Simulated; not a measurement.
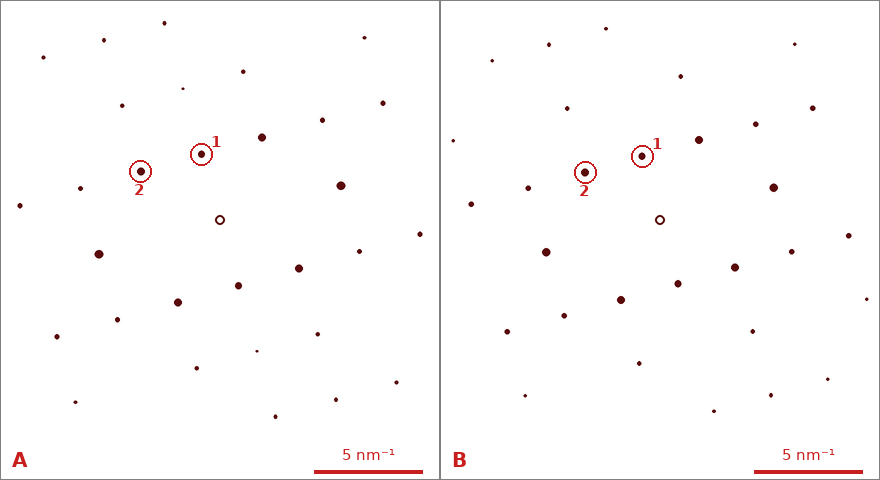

Kinematic electron diffraction patterns (120 kV, B = 0.5 Å², same scale) along [100] of the run's own cell, for the start and the end of one relaxation of GaSn with the program, DFT PBE, scalar-relativistic, plane waves, PAW. k mesh 14×14×12. The start is a generated model structure, and the relaxation ends in the nearest stationary point of its symmetry, not necessarily the ground state. Spot 1 is 0 -1 0 and spot 2 is 0 -1 -1 in both.

Start structure:

```
CELL_PARAMETERS angstrom
1.66097 -7.90256 0.00000
1.66097 7.90256 0.00000
0.00000 0.00000 3.64271
ATOMIC_POSITIONS crystal
Ga 0.79661 0.20339 0.25000
Ga 0.20339 0.79661 0.75000
Sn 0.58285 0.41715 0.25000
Sn 0.41715 0.58285 0.75000
```

> Which pattern belongs to the start structure, and which to the relaxed one?

B is the start: its cell gives d(1) = 3.251 Å, d(2) = 2.425 Å and an angle of 41.7°. A is the relaxed structure, with d(1) = 3.159 Å (-2.8 %), d(2) = 2.322 Å (-4.2 %) and 42.7°.

> What did the relaxation do to the structure and the energy?

The volume changed by -0.0 % to 23.90 Å³ an atom; with the mean shift removed, the atoms moved by up to 0.08 Å relative to the cell; the space group stayed Cmcm (No. 63); the free energy fell by 10 meV an atom. Relaxed cell: a = 8.834 Å, b = 8.834 Å, c = 3.426 Å, α = 90.00°, β = 90.00°, γ = 159.05°.

The PBE cell relaxation behind this (4 atoms in its input) took 7.8 min of wall time on one thread of Intel Xeon 6975P-C (Granite Rapids), with a peak memory of 1.1 GiB. Command: `dft run input.yaml --threads 1 --pin off --max-ram 2560MiB --backend cpu --events-out ev --progress --plain --runs-dir out`. The host was shared with other jobs. The program was a development build.
